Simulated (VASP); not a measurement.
# The band structure of OH-terminated Si(111), by element

OH-terminated Si(111) as a slab 17 Å thick, a = 3.847 Å in the plane. Computed with PBEsol in VASP (a plane-wave cutoff of 440 eV and 9 × 9 × 1 k-points). The size of the dots shows how much of each state lies on each element, as shares of the weight projected on atoms.

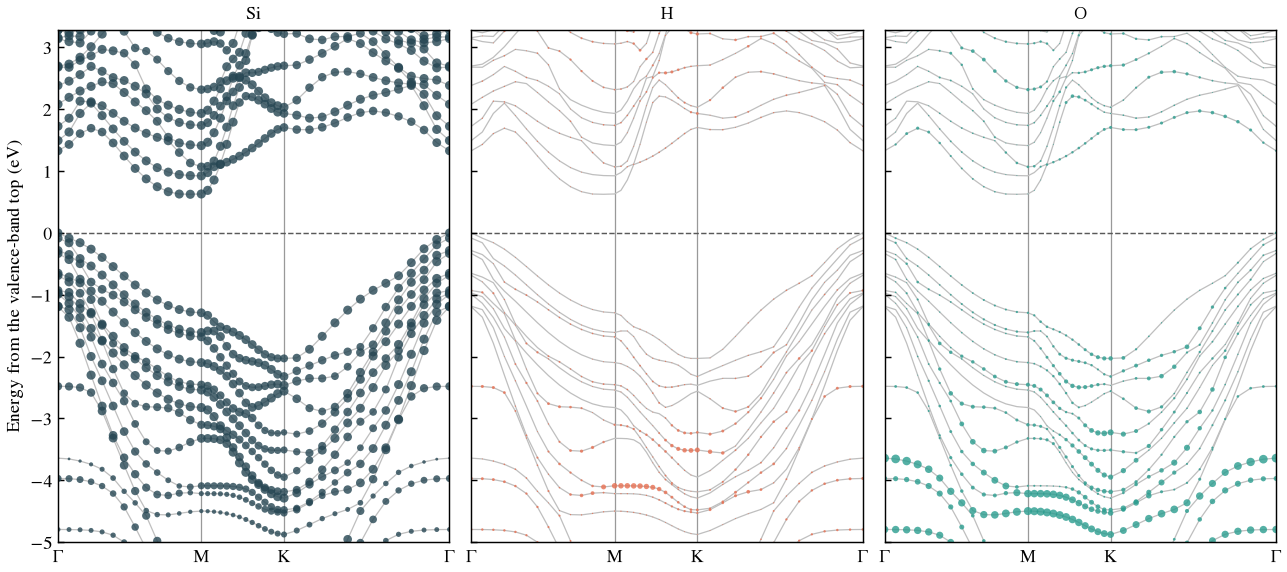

At the valence-band top, at Γ, 92 % of the weight lies on Si and 8 % on O. At the conduction-band bottom, between M and Γ (about 8 % of the way from M), nearly all of the weight lies on Si. On the lines shown, the highest filled state is at Γ, the lowest empty one between M and Γ (about 8 % of the way from M). The gap between them is 0.62 eV and indirect; the smallest vertical gap is 1.33 eV, at Γ. Its gap isn't that of the bulk: the slab is thin and has surfaces.

Measured cost: 1.9 min on 4 MPI ranks of Intel Xeon Platinum 8559C (Emerald Rapids), shared host (VASP, SCF and bands, PBEsol, Si10H2O, 13 atoms, k-mesh 9×9×1, cutoff 440 eV).
